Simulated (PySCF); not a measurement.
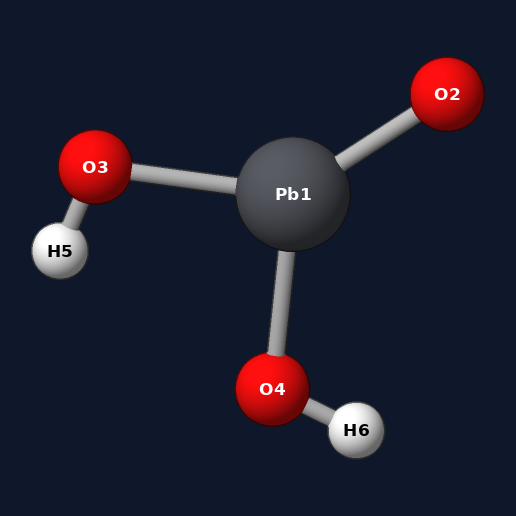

The questions are on Mulliken charges. Computed geometry: PBE0/def2-SVP with core potentials optimisation. Properties computed with RKS-based PBE0, Pb def2-SVP with ECP60, O def2-SVP, H def2-SVP; scalar-relativistic core potentials; density fitting (PySCF 2.14.0).

List the Mulliken charges.

```tsv
atom	value (e)
Pb1	1.04
O2	−0.50
O3	−0.46
O4	−0.49
H5	0.22
H6	0.19
```

Mulliken values depend strongly on the basis set and can even reverse the polarity of a bond.

The PySCF run behind this (6 atoms in its input) needed 45 s (wall time) on 4 threads (processor not recorded).
